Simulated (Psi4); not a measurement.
## CH3BBr2: single-point calculation

The run: single-point calculation of CH3BBr2, SMILES CB(Br)Br. Method and program: HF/def2-SVP, RHF (Psi4 1.11).

The geometry comes from this level: PBE0-D4/def2-TZVP.

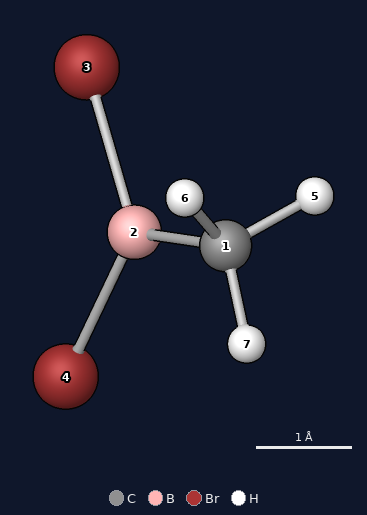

The structure as given in the input (ball-and-stick view, seen at a tilt; atoms are numbered from 1 in the order of the input).

Input file (input.in)
```
memory 1600 MB

molecule geom {
  0 1
  C     -0.007900     0.768300     0.030500
  B     -0.010300    -0.779200    -0.057400
  Br     1.488200    -1.781500     0.583200
  Br    -1.479800    -1.747800    -0.797600
  H      0.137400     1.079700     1.070300
  H      0.851700     1.165800    -0.520000
  H     -0.918100     1.226800    -0.354700
  units angstrom
  symmetry c1
}

set basis def2-SVP
set scf_type df
set soscf true

energy_value = energy('hf')
```

Hardware: 1 thread of Intel Xeon (Sapphire Rapids), 16 GiB of memory available, shared host.

Run as:
```bash
psi4 -i input.in -o input.out -n 1
```

Log
```
Psi4 1.11 release

   => Loading Basis Set <=

    Name: DEF2-SVP
    Role: ORBITAL
    Keyword: BASIS

         ---------------------------------------------------------
                                   SCF
                              RHF Reference
                        1 Threads,   1525 MiB Core
         ---------------------------------------------------------

  ==> Geometry <==

    Molecular point group: c1
    Full point group: C1

    Geometry (in Angstrom), charge = 0, multiplicity = 1:

       Center              X                  Y                   Z               Mass
    ------------   -----------------  -----------------  -----------------  -----------------
         C           -0.010762214205     2.260586295126     0.122896505293    12.000000000000
         B           -0.013162214205     0.713086295126     0.034996505293    11.009305360000
         BR           1.485337785795    -0.289213704874     0.675596505293    78.918337600000
         BR          -1.482662214205    -0.255513704874    -0.705203494707    78.918337600000
         H            0.134537785795     2.571986295126     1.162696505293     1.007825032230
         H            0.848837785795     2.658086295126    -0.427603494707     1.007825032230
         H           -0.920962214205     2.719086295126    -0.262303494707     1.007825032230

  Running in c1 symmetry.

  Rotational constants: A =      0.16578  B =      0.03957  C =      0.03213 [cm^-1]
  Rotational constants: A =   4969.83186  B =   1186.23128  C =    963.25723 [MHz]
  Nuclear repulsion =  424.178145932131088

  Charge       = 0
  Multiplicity = 1
  Electrons    = 84
  Nalpha       = 42
  Nbeta        = 42

  ==> Algorithm <==

  SCF Algorithm Type is DF.
  DIIS enabled.
  MOM disabled.
  Fractional occupation disabled.
  Guess Type is SAD.
  Energy threshold   = 1.00e-06
  Density threshold  = 1.00e-06
  Integral threshold = 1.00e-12

  ==> Primary Basis <==

  Basis Set: DEF2-SVP
    Blend: DEF2-SVP
    Number of shells: 45
    Number of basis functions: 107
    Number of Cartesian functions: 115
    Spherical Harmonics?: true
    Max angular momentum: 2

   => Loading Basis Set <=

    Name: (DEF2-SVP AUX)
    Role: JKFIT
    Keyword: DF_BASIS_SCF

  ==> Integral Setup <==

  DFHelper Memory: AOs need 0.065 GiB; user supplied 1.118 GiB.
  SCF_SUBTYPE=INCORE selected. In-core MEM_DF algorithm will be used.
  Using in-core AOs.

  ==> MemDFJK: Density-Fitted J/K Matrices <==

    J tasked:                   Yes
    K tasked:                   Yes
    wK tasked:                   No
    Memory [MiB]:              1144
    Algorithm:                 Core
    Schwarz Cutoff:           1E-12
    Mask sparsity (%):       7.4941
    Fitting Condition:        1E-10

   => Auxiliary Basis Set <=

  Basis Set: (DEF2-SVP AUX)
    Blend: DEF2-UNIVERSAL-JKFIT
    Number of shells: 188
    Number of basis functions: 736
    Number of Cartesian functions: 980
    Spherical Harmonics?: true
    Max angular momentum: 5

  Minimum eigenvalue in the overlap matrix is 6.0168231939E-03.
  Reciprocal condition number of the overlap matrix is 1.0984448109E-03.
    Using symmetric orthogonalization.

  ==> Pre-Iterations <==

  SCF Guess: Superposition of Atomic Densities via on-the-fly atomic UHF (no occupation information).

   -------------------------
    Irrep   Nso     Nmo
   -------------------------
     A        107     107
   -------------------------
    Total     107     107
   -------------------------

  ==> Iterations <==

                           Total Energy        Delta E     RMS |[F,P]|

   @DF-RHF iter SAD: -5204.83423982338081   -5.20483e+03   0.00000e+00
   @DF-RHF iter   1: -5208.11890223700448   -3.28466e+00   1.41221e-02 DIIS/ADIIS
   @DF-RHF iter   2: -5208.44243870965784   -3.23536e-01   7.34077e-03 DIIS/ADIIS
   @DF-RHF iter   3: -5208.53755385569093   -9.51151e-02   4.63658e-04 SOSCF, nmicro=5
   @DF-RHF iter   4: -5208.53944343631520   -1.88958e-03   5.42342e-06 SOSCF, nmicro=5
   @DF-RHF iter   5: -5208.53944372362548   -2.87310e-07   3.26256e-08 SOSCF, nmicro=conv
  Energy and wave function converged.

  ==> Post-Iterations <==

    Orbital Energies [Eh]
    ---------------------

    Doubly Occupied:

       1A   -489.977664     2A   -489.976322     3A    -65.146464
       4A    -65.145114     5A    -58.518026     6A    -58.517389
       7A    -58.517057     8A    -58.516689     9A    -58.516024
      10A    -58.515723    11A    -11.230791    12A     -9.838182
      13A     -9.836809    14A     -7.716330    15A     -7.452894
      16A     -7.451554    17A     -7.447929    18A     -7.446480
      19A     -7.446359    20A     -7.445060    21A     -3.195047
      22A     -3.193682    23A     -3.193086    24A     -3.191650
      25A     -3.191290    26A     -3.190030    27A     -3.186205
      28A     -3.186086    29A     -3.184812    30A     -3.184715
      31A     -1.060357    32A     -1.011722    33A     -0.961686
      34A     -0.646027    35A     -0.596195    36A     -0.578182
      37A     -0.541773    38A     -0.497454    39A     -0.459015
      40A     -0.425933    41A     -0.419892    42A     -0.405487

    Virtual:

      43A      0.082336    44A      0.171343    45A      0.214705
      46A      0.232590    47A      0.247522    48A      0.295461
      49A      0.300243    50A      0.361504    51A      0.408333
      52A      0.495148    53A      0.495609    54A      0.573868
      55A      0.605671    56A      0.616542    57A      0.653003
      58A      0.706605    59A      0.712337    60A      0.730572
      61A      0.735952    62A      0.744674    63A      0.755822
      64A      0.774154    65A      0.796633    66A      0.828192
      67A      0.852546    68A      0.863652    69A      0.883374
      70A      0.912665    71A      0.913231    72A      0.936839
      73A      0.950846    74A      1.022138    75A      1.073214
      76A      1.097230    77A      1.266661    78A      1.280254
      79A      1.318950    80A      1.451187    81A      1.534995
      82A      1.610349    83A      1.667714    84A      1.773295
      85A      1.790362    86A      1.814774    87A      2.038468
      88A      2.067333    89A      2.183517    90A      2.295960
      91A      2.377782    92A      2.643253    93A      2.773195
      94A      2.815424    95A      3.054832    96A      3.270138
      97A      3.284866    98A      3.894005    99A      3.899287
     100A      3.905174   101A      3.909392   102A      3.956297
     103A      3.996144   104A      4.013388   105A      4.088900
     106A      4.153789   107A      4.162600

    Final Occupation by Irrep:
              A
    DOCC [    42 ]
    NA   [    42 ]
    NB   [    42 ]

  @DF-RHF Final Energy: -5208.53944372362548

   => Energetics <=

    Nuclear Repulsion Energy =            424.1781459321310876
    One-Electron Energy =               -8097.1168067063099443
    Two-Electron Energy =                2464.3992170505539434
    Total Energy =                      -5208.5394437236245722

Computation Completed

Properties will be evaluated at   0.000000,   0.000000,   0.000000 [a0]

Properties computed using the SCF density matrix

 Multipole Moments:

 ------------------------------------------------------------------------------------
     Multipole            Electronic (a.u.)      Nuclear  (a.u.)        Total (a.u.)
 ------------------------------------------------------------------------------------

 L = 1.  Multiply by 2.5417464519 to convert [e a0] to [Debye]
 Dipole X            :         -0.0447746            0.0485168            0.0037423
 Dipole Y            :        -10.7208758           11.3622595            0.6413837
 Dipole Z            :         -0.6224016            0.6593376            0.0369360
 Magnitude           :                                                    0.6424572

 ------------------------------------------------------------------------------------

	total time  =          2 seconds =       0.03 minutes

    Psi4 run time: 0:00:02.09
```

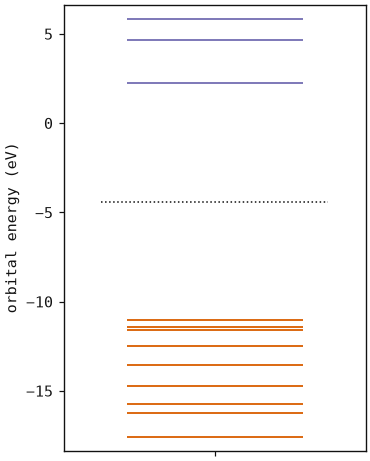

Orbital energies near the frontier; the dotted line parts filled from empty levels, and levels within 0.02 eV of each other stand side by side. Highest filled −11.03 eV, lowest empty 2.24 eV, 13.27 eV apart.

Key numbers

```tsv
quantity	value
outcome	converged
total energy	−5208.539444 hartree
basis functions	107
HOMO	−11.03 eV
LUMO	2.24 eV
dipole moment	1.63 D
wall time	3 s
peak memory	0.3 GiB
```
